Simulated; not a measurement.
# Vibrational spectrum of crystalline Na₃P

Na₃P, cubic, space group Pm3̄m (No. 221), a = 5.462 Å. The plot shows phonons computed with PBEsol by density-functional perturbation theory on 2 × 2 × 2 wavevectors (a plane-wave cutoff of 420 eV and 10 × 10 × 10 k-points), at the computed lattice constants. The density of states beside it is slightly smoothed.

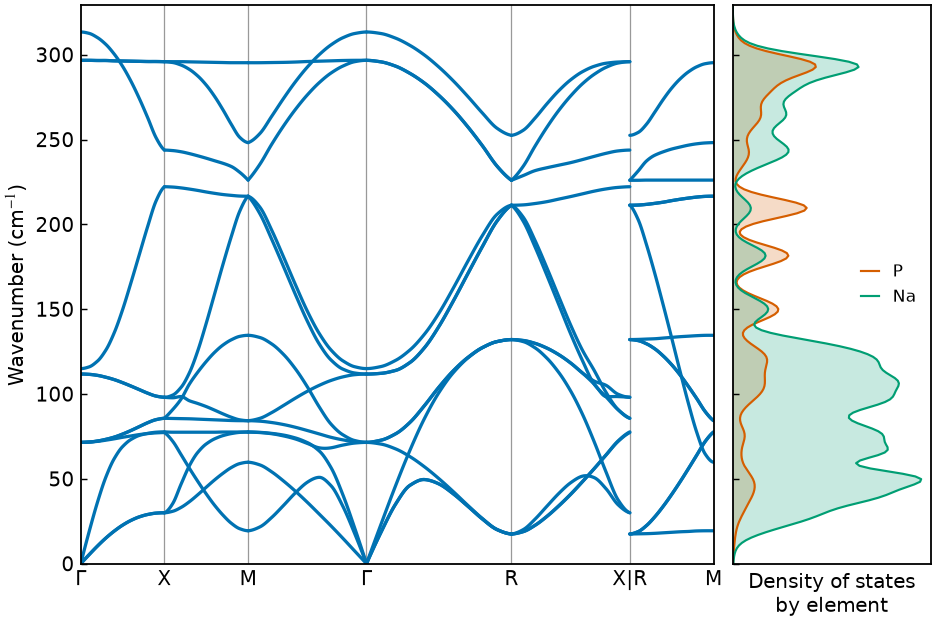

**Which of the acoustic branches coincide along a line from Γ?** Along Γ–X, for example, the two lowest branches coincide: they are the transverse acoustic pair, which reaches 30.0 cm⁻¹ at X.

**How many atoms does the primitive cell hold, judging by the number of branches?** Four: there are 12 branches, three for each atom.

**What do the slopes of the acoustic branches at Γ tell?** The slopes of the acoustic branches next to Γ give speeds of sound towards X of 1.7 km/s for the two transverse waves and 6.2 km/s for the longitudinal one.

**What is the highest frequency on the path, in cm⁻¹ and in meV?** 313 cm⁻¹, which is 38.9 meV.

The structure was drawn up for calculations; no measured crystal of this kind stands behind it.

Measured cost: 3.3 min on 4 threads of Arm Neoverse V2, shared host (DFPT phonons, PBEsol, Na3P, 4 atoms, k-mesh 10×10×10, cutoff 420 eV, q-mesh 2×2×2).
